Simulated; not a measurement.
# The band structure of ZrS₂

A single layer of ZrS₂ with a hexagonal cell, 2.9 Å from its lowest to its highest nuclei, a = 3.613 Å in the plane. The bands below were computed with LDA (a plane-wave cutoff of 420 eV and 6 × 6 × 1 k-points). Dots are the computed points. Zero is the top of the valence band.

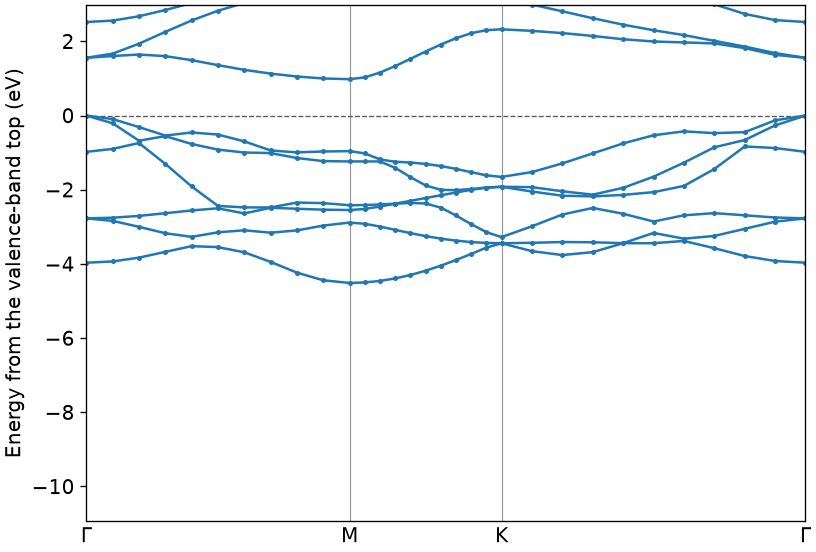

Along this path the valence-band top lies at Γ and the conduction-band bottom at M. The gap between them is 0.98 eV and indirect; the smallest vertical gap is 1.56 eV, at Γ. The top valence bands (6 of them) reach down to −4.5 eV. Gaps from LDA tend to fall short of measured ones, often by a third or more.

Measured cost: 3.9 s on 4 threads of Arm Neoverse N1, shared host (SCF and bands, LDA, ZrS2, 3 atoms, k-mesh 6×6×1, cutoff 420 eV).
